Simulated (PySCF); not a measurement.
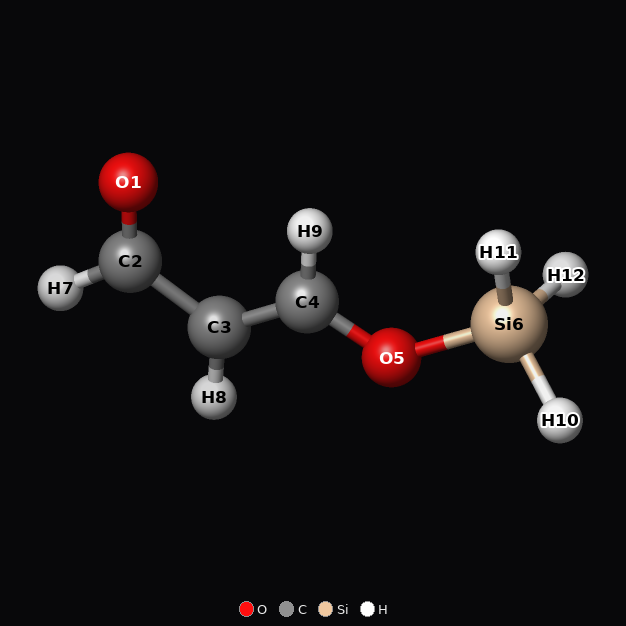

Computed geometry: PBE0-D3(BJ)/def2-SVP optimisation. No frequency run is at hand to confirm it as a minimum. Properties computed with delta-SCF UKS PBE, pcX-2 on the ionised atom, pcseg-1 elsewhere, spin-free X2C (PySCF 2.14.0).

Give the core-electron binding energies (to vacuum; p and d levels without spin–orbit splitting) of O1 1s, C2 1s, C3 1s, C4 1s, O5 1s, Si6 1s, Si6 2p.

```
atom  level  binding energy (eV)
  O1     1s                536.1
  C2     1s                291.8
  C3     1s                289.5
  C4     1s                291.7
  O5     1s                538.2
 Si6     1s               1844.7
 Si6     2p                107.7
```

The PySCF run behind this (12 atoms in its input) took 29 s (wall time) on one thread of Arm Neoverse V1, with a peak memory of 0.63 GiB. The host was shared, so the time is rough.
